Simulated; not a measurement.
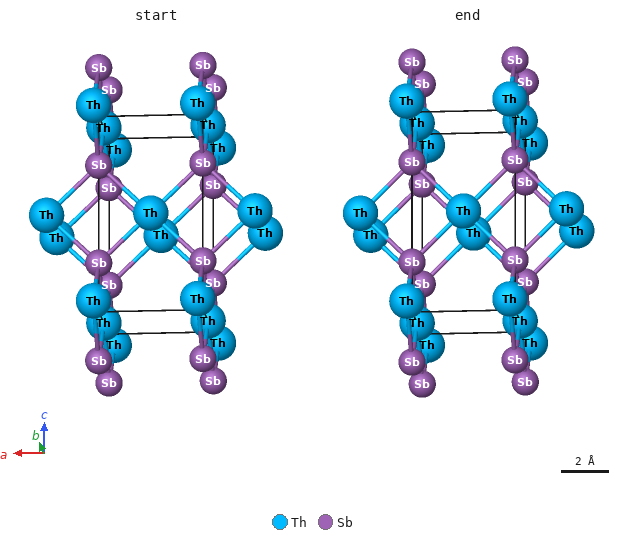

The structure of a crystal of ThSb (built on the PtS type) (coarse preliminary run) before (left) and after (right) a relaxation, at one scale.

The picture is a ball-and-stick view of the cell of the calculation, seen from a free direction.

Case: volume 42.800 Å^3/atom.

Level of theory: DFT PBE, scalar-relativistic, plane waves, PAW. Set-up: plane-wave cutoff 420 eV; k-point mesh 4 × 4 × 4; occupations gaussian; smearing width 0.05 eV; no spin polarisation; cell relaxed at fixed volume; force threshold 0.01 eV/Å; at most 40 steps.

Question: Describe what moved and what it gained.

Answer: No atom moves by more than 0.005 Å relative to the cell. The drawn cell changes at constant volume: a = b 4.476 → 4.424 Å (−1.2 %), c 8.546 → 8.747 Å (+2.4 %). Some distances before and after: Sb–Th 3.094 → 3.110 Å. The space group stays P4_2/mmc (No. 131). After 2 accepted moves (3 points after the start) the energy has fallen by 1.7 meV per atom. All forces vanish by symmetry, so only the cell relaxes. Pressure: 0.06 GPa at the start and −0.48 GPa at the end. The SCF was repeated once at an unchanged geometry on a basis and grid sized afresh for the cell, which shifted the energy by less than 0.05 meV per atom at most. The run took roughly 50 core-seconds on a shared host.
